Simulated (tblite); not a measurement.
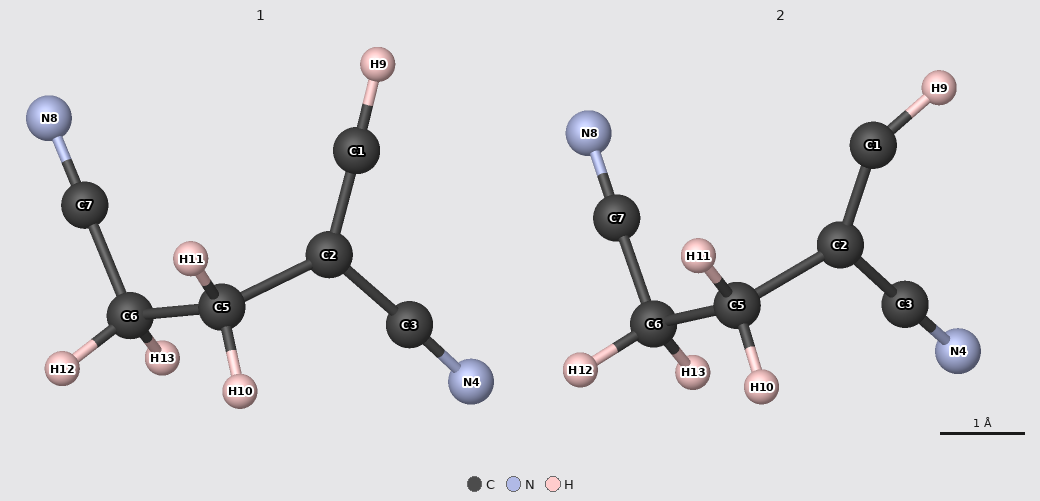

Two geometries of C$_{6}$H$_{5}$N$_{2}$ (multiplicity 2), drawn at one scale. One is the start of a relaxation, the other its converged end. A ball-and-stick model, seen face on.

These are results of GFN2-xTB geometry optimisation, gas phase in tblite, not measurements. 

Q: Which one is relaxed?

A: Structure 2 is the relaxed one. The energy falls by 0.193 eV in 96 geometry steps. N4 moves most after the best rigid fit: 0.65 Å. By element the largest moves are N 0.65 Å, H 0.57 Å, C 0.41 Å. Among the contacts that change: C6–C7 1.468 → 1.442 Å, C2–C3 1.439 → 1.427 Å, C7–N8 1.153 → 1.142 Å, C1–C2 1.293 → 1.302 Å. Bond angles that change, for instance: C2–C1–H9 178.8° → 139.2°, C3–C2–C5 118.9° → 115.2°, H10–C5–H11 106.5° → 109.0°.

Timing: the GFN2-xTB geometry optimisation behind this (13 atoms in its input) took 0.51 s of wall time on one thread of Arm Neoverse V1, with a peak memory of 0.17 GiB. The host was shared with other jobs.
